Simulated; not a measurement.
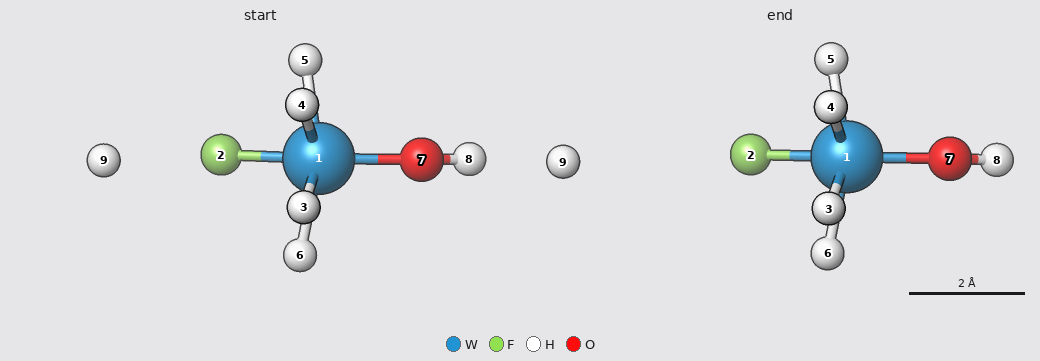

The structure of WH₆OF (multiplicity 2) before (left) and after (right) a relaxation, at one scale.

A ball-and-stick model, seen face on.

The run was meant to prepare an end point of a later path (reaction) calculation, from a guessed geometry; whether the relaxed structure still is that end point isn't judged here.

All numbers below come from UKS PBE0/def2-SVP. Set-up: collinear spin; force threshold 0.03 eV/Å; at most 50 steps.

Question: Describe what moved and what it gained.

Answer: The energy falls by 8.12 kJ/mol in 9 geometry steps. The largest force component goes from 0.28 to 0.02 eV/Å. The largest move after the best rigid fit is that of H9, 1.06 Å. By element the largest moves are H 1.06 Å, F 0.18 Å, O 0.15 Å, W 0.15 Å. Some distances before and after: W1–H6 1.762 → 1.751 Å, W1–F2 1.857 → 1.866 Å. Bond angles that change, for instance: H3–W1–H6 70.1° → 65.7°, H4–W1–H6 132.4° → 128.1°, H4–W1–H5 62.3° → 66.2°.

Run time: the PBE0/def2-SVP relaxation behind this (9 atoms in its input) took 35 s of wall time on 2 threads of Arm Neoverse V2, with a peak memory of 0.24 GiB. The host was shared with other jobs. The program was a development build.
